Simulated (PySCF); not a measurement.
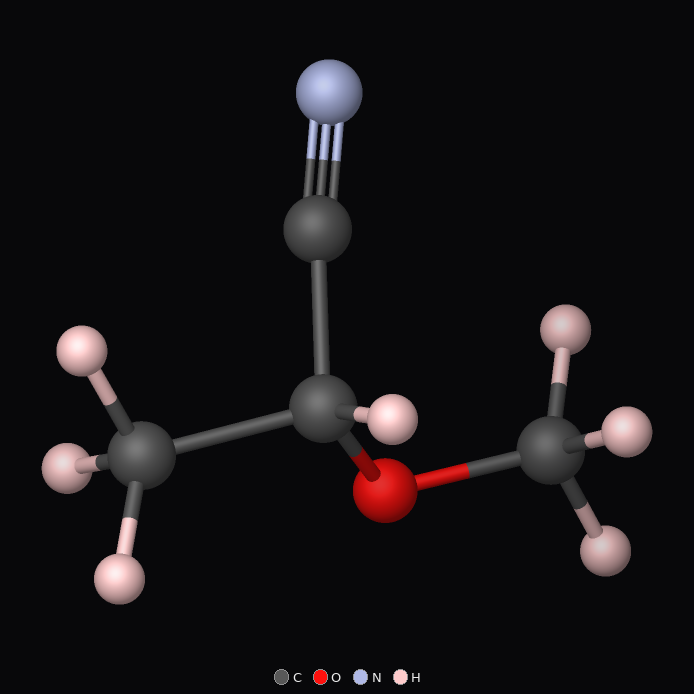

Geometry: a distorted geometry made from a computed GFN2-xTB structure, not a minimum. Method: CAM-B3LYP/def2-SVPD, gas phase (PySCF 2.14.0). Excitations: vertical, linear response.

> What is the lowest vertical singlet excitation?

7.59 eV.

> Estimate the mean static polarisability.

58.2 bohr³.

> What is the HOMO–LUMO gap?

10.94 eV.

> Give the HOMO energy (Kohn–Sham orbital) at this level.

−9.96 eV.

The TDDFT CAM-B3LYP/def2-SVPD run behind this (13 atoms in its input) took 16 s of wall time on one thread (processor not recorded).
